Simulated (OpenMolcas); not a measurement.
Excited-state calculation, with input and output: CH$_{3}$F$_{3}$Si (part 3 of 4)

The same run, continued: CH$_{3}$F$_{3}$Si; CASPT2/ANO-S-VDZP (OpenMolcas 26.06). The geometry comes from this level: PBE0-D4/def2-TZVP.

Geometry of the input (Å):
```
C  -0.8053  -0.1827  0.5240
Si 0.7028  0.1415  -0.4564
F  1.9734  -0.5472  0.1792
F  0.5694  -0.4030  -1.9324
F  1.0140  1.6860  -0.5578
H  -1.0022  -1.2552  0.5795
H  -0.6903  0.1999  1.5401
H  -1.6698  0.3037  0.0679
```

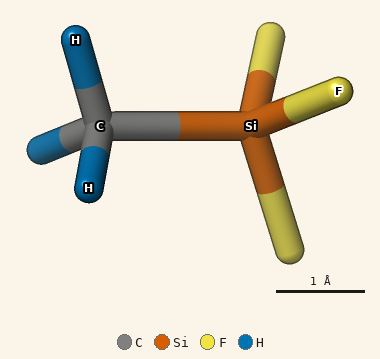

Fig. 1: The structure (stick view, seen at a tilt).

Output, continued
```
--------------------------------------------------------------------------------
********************************************************************************
 Compute H0 matrices for state    2
--------------------------------------------------------------------------------
--------------------------------------------------------------------------------
 H0 matrices have been computed.

********************************************************************************
  CASPT2 EQUATION SOLUTION
--------------------------------------------------------------------------------

  Total nr of CASPT2 parameters:
   Before reduction:      845640
   After  reduction:      834138

 Variance of |WF0>:       3.8654827082

 The contributions to the second order correlation energy in atomic units.
-----------------------------------------------------------------------------------------------------------------------------
  IT.      VJTU        VJTI        ATVX        AIVX        VJAI        BVAT        BJAT        BJAI        TOTAL       RNORM
-----------------------------------------------------------------------------------------------------------------------------
   1    -0.002887   -0.000684   -0.006924   -0.010234   -0.041447   -0.006616   -0.065874   -0.724588   -0.859254    0.000585
   2    -0.002898   -0.000685   -0.006937   -0.010255   -0.041456   -0.006623   -0.065885   -0.724597   -0.859335    0.000029
   3    -0.002898   -0.000685   -0.006937   -0.010254   -0.041456   -0.006623   -0.065885   -0.724597   -0.859336    0.000002
-----------------------------------------------------------------------------------------------------------------------------

  FINAL CASPT2 RESULT:

      Reference energy:        -626.7423086452
      E2 (Non-variational):      -0.8593356284
      Shift correction:          -0.0044769347
      E2 (Variational):          -0.8638125631
      Total energy:            -627.6061212082
      Residual norm:              0.0000000775
      Reference weight:           0.79949

      Contributions to the CASPT2 correlation energy
      Active & Virtual Only:         -0.0135603924
      One Inactive Excited:          -0.0790377388
      Two Inactive Excited:          -0.7667374971

++ Denominators, etc.
--------------------------------------------------------------------------------------------------------------
 Report on small energy denominators, large coefficients, and large energy contributions.
CASE  SYMM ACTIVE-MIX  NON-ACTIVE INDICES          DENOMINATOR     RHS VALUE       COEFFICIENT     CONTRIBUTION
VJTU     1  Mu1.0001  In1.013                       0.73064038     -0.03059937      0.03915523     -0.00119813
VJTU     1  Mu1.0002  In1.013                       1.17915872     -0.03060327      0.02607276     -0.00079791
VJTU     1  Mu1.0001  In1.017                       0.41117616      0.01795163     -0.03472913     -0.00062344
ATVX     1  Mu1.0001  Se1.027                       0.20947735     -0.00460005      0.01126905     -0.00005184
ATVX     1  Mu1.0001  Se1.028                       0.21105079     -0.00000427      0.00001087     -0.00000000
ATVX     1  Mu1.0001  Se1.029                       0.21105733      0.00000694     -0.00001760     -0.00000000
ATVX     1  Mu1.0001  Se1.030                       0.29361163     -0.00000767      0.00001882     -0.00000000
ATVX     1  Mu1.0001  Se1.031                       0.29362109      0.00002054     -0.00004894     -0.00000000
ATVX     1  Mu1.0001  Se1.035                       0.37571024      0.02752523     -0.05941097     -0.00163530
ATVX     1  Mu1.0002  Se1.035                       0.82422858      0.03166950     -0.03664414     -0.00116050
ATVX     1  Mu1.0001  Se1.038                       0.44492264     -0.01302892      0.02541058     -0.00033107
ATVX     1  Mu1.0001  Se1.039                       0.63550275      0.02605276     -0.03766504     -0.00098128
ATVX     1  Mu1.0001  Se1.044                       0.74394743      0.02557065     -0.03178103     -0.00081266
AIVX     1  Mu1.0003  In1.013 Se1.032               1.46138579      0.04434922     -0.03033651     -0.00134540
AIVX     1  Mu1.0003  In1.017 Se1.035               1.21452651      0.03096685     -0.02508450     -0.00077679
--

   (Skipping property calculation,
    use PROP keyword to activate)
--

++ CASPT2 computation for group   3

********************************************************************************
 Multi-State initialization phase begins for group   3
--------------------------------------------------------------------------------
********************************************************************************
 Compute H0 matrices for state    3
--------------------------------------------------------------------------------
--------------------------------------------------------------------------------
 H0 matrices have been computed.

********************************************************************************
  CASPT2 EQUATION SOLUTION
--------------------------------------------------------------------------------

  Total nr of CASPT2 parameters:
   Before reduction:      845640
   After  reduction:      834138

 Variance of |WF0>:       3.8878651216

 The contributions to the second order correlation energy in atomic units.
-----------------------------------------------------------------------------------------------------------------------------
  IT.      VJTU        VJTI        ATVX        AIVX        VJAI        BVAT        BJAT        BJAI        TOTAL       RNORM
-----------------------------------------------------------------------------------------------------------------------------
   1    -0.000683   -0.009721   -0.001527   -0.027313   -0.067513   -0.011712   -0.054746   -0.722571   -0.895785    0.006990
   2    -0.000672   -0.009798   -0.001530   -0.027432   -0.067761   -0.011868   -0.054998   -0.722623   -0.896683    0.001039
   3    -0.000667   -0.009805   -0.001523   -0.027465   -0.067766   -0.011875   -0.055009   -0.722662   -0.896771    0.000178
   4    -0.000669   -0.009805   -0.001523   -0.027461   -0.067763   -0.011870   -0.055004   -0.722655   -0.896749    0.000028
   5    -0.000669   -0.009805   -0.001524   -0.027460   -0.067762   -0.011870   -0.055004   -0.722655   -0.896748    0.000004
-----------------------------------------------------------------------------------------------------------------------------

  FINAL CASPT2 RESULT:

      Reference energy:        -626.2335246979
      E2 (Non-variational):      -0.8967486454
      Shift correction:          -0.0058548967
      E2 (Variational):          -0.9026035420
      Total energy:            -627.1361282399
      Residual norm:              0.0000007545
      Reference weight:           0.77856

      Contributions to the CASPT2 correlation energy
      Active & Virtual Only:         -0.0133932353
      One Inactive Excited:          -0.0831331367
      Two Inactive Excited:          -0.8002222734

++ Denominators, etc.
--------------------------------------------------------------------------------------------------------------
 Report on small energy denominators, large coefficients, and large energy contributions.
CASE  SYMM ACTIVE-MIX  NON-ACTIVE INDICES          DENOMINATOR     RHS VALUE       COEFFICIENT     CONTRIBUTION
VJTU     1  Mu1.0001  In1.015                       0.24836938     -0.00000012      0.00000007     -0.00000000
VJTU     1  Mu1.0001  In1.016                       0.24836176      0.00000125     -0.00000392     -0.00000000
VJTU     1  Mu1.0001  In1.017                       0.20903116      0.00652707     -0.02284970     -0.00014914
VJTU     1  Mu1.0001  In1.018                       0.18176824      0.00000254     -0.00000861     -0.00000000
VJTU     1  Mu1.0001  In1.019                       0.18175630     -0.00000266      0.00000940     -0.00000000
VJTU     1  Mu1.0001  In1.020                       0.15177671      0.00000208     -0.00000778     -0.00000000
VJTU     1  Mu1.0001  In1.021                       0.15175523      0.00000217     -0.00000722     -0.00000000
VJTU     1  Mu1.0001  In1.022                       0.14318406     -0.00000045      0.00000130     -0.00000000
VJTU     1  Mu1.0001  In1.023                       0.20446131     -0.00000994      0.00003361     -0.00000000
VJTU     1  Mu1.0001  In1.024                       0.20443977      0.00000991     -0.00003569     -0.00000000
VJTIP    1  Mu1.0001  In1.013 In1.013               1.69793446      0.08971926     -0.05162250     -0.00463153
VJTIP    1  Mu1.0001  In1.017 In1.014               1.00326094      0.02889382     -0.02867028     -0.00082839
VJTIP    1  Mu1.0001  In1.017 In1.017               0.88903893      0.02804429     -0.03082851     -0.00086456
ATVX     1  Mu1.0001  Se1.027                       0.03905779      0.00604112     -0.00788344     -0.00004762
ATVX     1  Mu1.0001  Se1.028                       0.01042860      0.00000952     -0.00000284     -0.00000000
ATVX     1  Mu1.0001  Se1.029                       0.01044405      0.00000819     -0.00000231     -0.00000000
ATVX     1  Mu1.0001  Se1.030                       0.07162048     -0.00000150      0.00000279     -0.00000000
ATVX     1  Mu1.0001  Se1.031                       0.07162744      0.00000211     -0.00000324     -0.00000000
ATVX     1  Mu1.0001  Se1.032                       0.10360281      0.00169256     -0.00134142     -0.00000227
ATVX     1  Mu1.0001  Se1.033                       0.16328282      0.00000218     -0.00000844     -0.00000000
ATVX     1  Mu1.0001  Se1.034                       0.16331162     -0.00000103      0.00000349     -0.00000000
ATVX     1  Mu1.0001  Se1.035                       0.14454132     -0.00489974      0.02066785     -0.00010127
ATVX     1  Mu1.0001  Se1.036                       0.18862841      0.00000607     -0.00001536     -0.00000000
ATVX     1  Mu1.0001  Se1.037                       0.18863102     -0.00000408      0.00001198     -0.00000000
ATVX     1  Mu1.0001  Se1.038                       0.23897046     -0.00352276      0.01006687     -0.00003546
AIVX     1  Mu1.0004  In1.024 Se1.030               1.06069611      0.03901350     -0.03008643     -0.00117378
AIVX     1  Mu1.0004  In1.023 Se1.031               1.06072461      0.03900915     -0.03008218     -0.00117348
AIVX     1  Mu1.0002  In1.013 Se1.035               1.21234140     -0.04179567      0.03290087     -0.00137511
AIVX     1  Mu1.0003  In1.013 Se1.035               1.34564677      0.04616276     -0.03378114     -0.00155943
BVATP    1  Mu1.0001  Se1.028 Se1.028               0.49183304      0.02091340     -0.03760466     -0.00078644
BVATP    1  Mu1.0001  Se1.029 Se1.029               0.49186394      0.02092121     -0.03761622     -0.00078698
BVATP    1  Mu1.0001  Se1.030 Se1.030               0.61421679      0.02682636     -0.04031909     -0.00108161
BVATP    1  Mu1.0001  Se1.031 Se1.031               0.61423072      0.02682327     -0.04031397     -0.00108135
BVATP    1  Mu1.0001  Se1.035 Se1.027               0.65457494     -0.02312797      0.03199333     -0.00073994
BVATP    1  Mu1.0001  Se1.035 Se1.035               0.76005847      0.02909586     -0.03488756     -0.00101508
--

   (Skipping property calculation,
    use PROP keyword to activate)
--

  Total CASPT2 energies:
::    CASPT2 Root  1     Total energy:   -627.98200634
::    CASPT2 Root  2     Total energy:   -627.60612121
::    CASPT2 Root  3     Total energy:   -627.13612824

++ Multi-State CASPT2 section:
********************************************************************************
  MULTI-STATE CASPT2 SECTION
--------------------------------------------------------------------------------

  Output diagonal energies have been shifted. Add    627.00000000000000

  Effective Hamiltonian matrix (Symmetric):

                1               2               3
   1     -1254.98200634
   2        -0.00247443  -1254.60612121
   3        -0.00265227     -0.00313515  -1254.13612824

       Total MS-CASPT2 energies:
::    MS-CASPT2 Root  1     Total energy:   -627.98203108
::    MS-CASPT2 Root  2     Total energy:   -627.60612560
::    MS-CASPT2 Root  3     Total energy:   -627.13609911

       Eigenvectors:
            0.99997317     -0.00662954     -0.00311587
            0.00660869      0.99995603     -0.00665364
            0.00315985      0.00663287      0.99997301

--

  THE ORIGINAL CI ARRAYS ARE NOW MIXED AS LINEAR
  COMBINATIONS, GIVEN BY THE EIGENVECTORS.
  A NEW JOBIPH FILE NAMED 'JOBMIX' IS PREPARED.
********************************************************************************

++ Mixed CI coefficients:
  The CI coefficients for the MIXED state nr.   1
--------------------------------------------------------------------------------
 CI COEFFICIENTS LARGER THAN  5.00E-02
  Occupation of active orbitals, and spin coupling
  of open shells. (u,d: Spin up or down).
  SGUGA info is (Midvert:IsyUp:UpperWalk/LowerWalk)
        Conf  SGUGA info        Occupation    Coefficient         Weight
           1  ( 1:1:   1/   1)   20              0.886234       0.785411
           2  ( 2:1:   1/   1)   ud             -0.451360       0.203726
           3  ( 3:1:   1/   1)   02              0.104227       0.010863

  The CI coefficients for the MIXED state nr.   2
--------------------------------------------------------------------------------
 CI COEFFICIENTS LARGER THAN  5.00E-02
  Occupation of active orbitals, and spin coupling
  of open shells. (u,d: Spin up or down).
  SGUGA info is (Midvert:IsyUp:UpperWalk/LowerWalk)
        Conf  SGUGA info        Occupation    Coefficient         Weight
           1  ( 1:1:   1/   1)   20              0.446242       0.199132
           2  ( 2:1:   1/   1)   ud              0.771442       0.595123
           3  ( 3:1:   1/   1)   02             -0.453591       0.205745

  The CI coefficients for the MIXED state nr.   3
--------------------------------------------------------------------------------
 CI COEFFICIENTS LARGER THAN  5.00E-02
  Occupation of active orbitals, and spin coupling
  of open shells. (u,d: Spin up or down).
  SGUGA info is (Midvert:IsyUp:UpperWalk/LowerWalk)
        Conf  SGUGA info        Occupation    Coefficient         Weight
           1  ( 1:1:   1/   1)   20              0.124327       0.015457
           2  ( 2:1:   1/   1)   ud              0.448499       0.201151
           3  ( 3:1:   1/   1)   02              0.885094       0.783392

--

--- Stop Module: caspt2 /rc=_RC_ALL_IS_WELL_ ---
--- Module caspt2 spent 4 seconds ---

--- Start Module: rassi ---

                                               &RASSI

                       available to each process: 1.9 GB of memory, 1 thread

      ********************************************************************************
      *                             General data section                             *
      ********************************************************************************

   Specific data for JOBIPH file JOBMIX
   -------------------------------------

   Header from SEWARD:

   CASSCF title (first line only):
       (No title given)

  STATE IRREP:                1
  SPIN MULTIPLICITY:          1
  ACTIVE ELECTRONS:           2
  MAX RAS1 HOLES:             0
  MAX RAS3 ELECTRONS:         0
  NR OF CONFIG:               3
 ###############################################################################
 ###    WARNING: EJOB used when HEFF is available, possible                  ###
 ###    extra interaction between states is ignored!                         ###
 ###############################################################################

   The following data are common to all the states:
   ------------------------------------------------
   (note: frozen counts as inactive, deleted as secondary)

      Nr of irreps: 1

                 Total     No./Irrep
      Irrep                  1
                             a

      INACTIVE      24      24
      ACTIVE         2       2
      SECONDARY     63      63
      BASIS         89      89

      RAS1           0       0
      RAS2           2       2
      RAS3           0       0
```

The OpenMolcas run behind this (8 atoms in its input) took 9.3 s of wall time on one thread of Intel Xeon Platinum 8488C (Sapphire Rapids). Launch command: `pymolcas step3.inp > step3.log`. The host was shared with other jobs.
